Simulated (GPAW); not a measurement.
## NbSi2N4 monolayer: dipole along the normal against field, fitted and tested on a withheld row

System: NbSi2N4 monolayer, 4 N, 2 Si and 1 Nb in the cell. Cell as run: a = 2.936, b = 2.936, c = 21.084 Å, angles 90.0, 90.0, 120.0°, 7 atoms. From the study “Screening of a field by NbSi2N4 monolayer”.

Method: GPAW, PAW setups; layer in a repeated cell with vacuum, relaxation of atoms and in-plane cell; induced dipole against applied field (GPAW 26.7.0). Settings shared by all rows: cutoff 500 eV. One magnetic start was tried; another order may lie lower. The layer's cell and atoms come from the relaxation; spin-orbit coupling and temperature are left out.

Results; the value marked ? is withheld:

```csv
field (V/Å),dipole along the normal (e·Å)
-0.2,-0.0663
-0.1,?
-0.05,-0.0166
0,-0.0003
0.05,0.0166
0.1,0.0331
0.2,0.0663
0.3,0.0994
```

Q: What dipole along the normal should the row at field = -0.1 V/Å hold? Fit a suitable law to the other rows.

**Law.** In a weak field the induced dipole is proportional to the field, so the points should lie on a straight line whose intercept is the permanent dipole. In symbols, p = c0 + c1 F, with dipole along the normal in e·Å.

**Fit.** Least squares on 7 rows: the means are 0.0571429 for F and 0.0188857 for the value; the sums about the means are Sxx = 0.162143 and Sxy = 0.0537557. So c1 = Sxy/Sxx = 0.331533 and c0 = 0.0188857 − c1 × 0.0571429 = -5.9031e-5.

```csv
field (V/Å),computed,fit,computed − fit
-0.2,-0.0663,-0.06637,0.00007
-0.05,-0.0166,-0.01664,0.00004
0,-0.0003,-0.00006,-0.00024
0.05,0.0166,0.01652,0.00008
0.1,0.0331,0.03309,0.00001
0.2,0.0663,0.06625,0.00005
0.3,0.0994,0.09940,0.00000
```

The slope, 0.332 e Å²/V, is the response of the cell; times 14.40 eV Å it is a polarisability volume α of 4.77 Å³. Over the cell's area of 7.468 Å², 4πα/A = 8.03 Å, which in a slab model is d (1 − 1/ε).

**Prediction.** At field = -0.1 V/Å the law predicts -0.03321 e·Å. The computed value is -0.0331 e·Å, 0.00011 above the prediction (0.3 % of it). The row lies between fitted rows, so this is an interpolation. The miss is about equal to the rms residual of the fit, 0.00010.

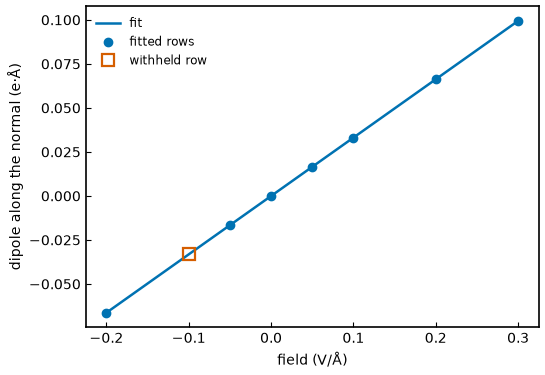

The rows, the fitted law and the withheld row.

Wall times in the study that this comes from, which may hold more runs than are used here (GPAW, whole script, PBE, spin-polarised, NbSi2N4, 7 atoms, k-mesh 12×12, cutoff 500 eV): 8 runs, 89 s to 5.2 min each, on 1 thread of Intel Xeon Platinum 8375C at 2.90GHz (Ice Lake), shared host.

[Logs are printed without paths, hosts, clocks, repeated set-up lines and the standing remarks that a program may print on its own settings, such as how far it seeks lower states.]

[Hosts, paths, dates, database ids (printed as entryN), source tags and the programs' standing remarks are cut or masked in the printed files.]
